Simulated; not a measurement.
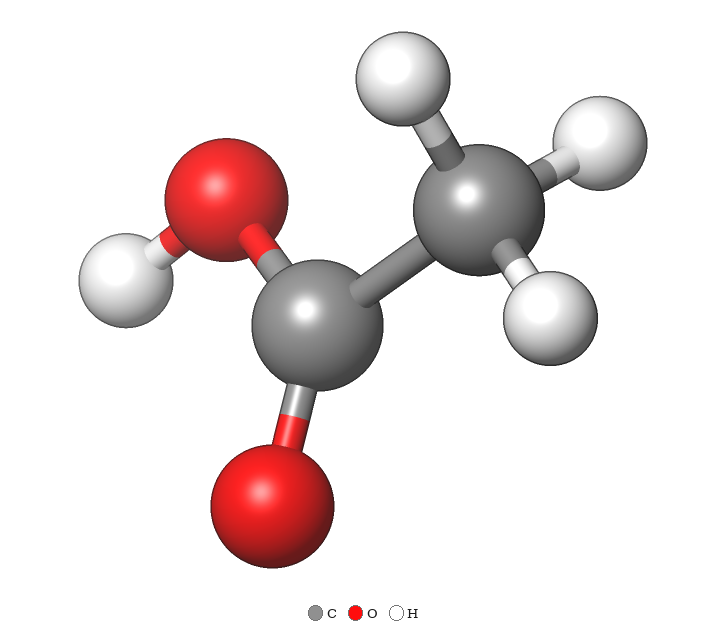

Source: calculation with the program.

The picture shows a molecular structure as a ball-and-stick model. Every bond is drawn as one stick, whatever its order.

Charge +1, doublet. Geometry: a fixed input geometry, not necessarily a minimum.

**Which formula does it have?**

C₂H₄O₂⁺, 8 atoms: 2 carbon, 4 hydrogen and 2 oxygen.

**Count the bonded pairs by element.**

3 C–H, 2 C–O, 1 O–H, 1 C–C. Sticks follow a distance rule.
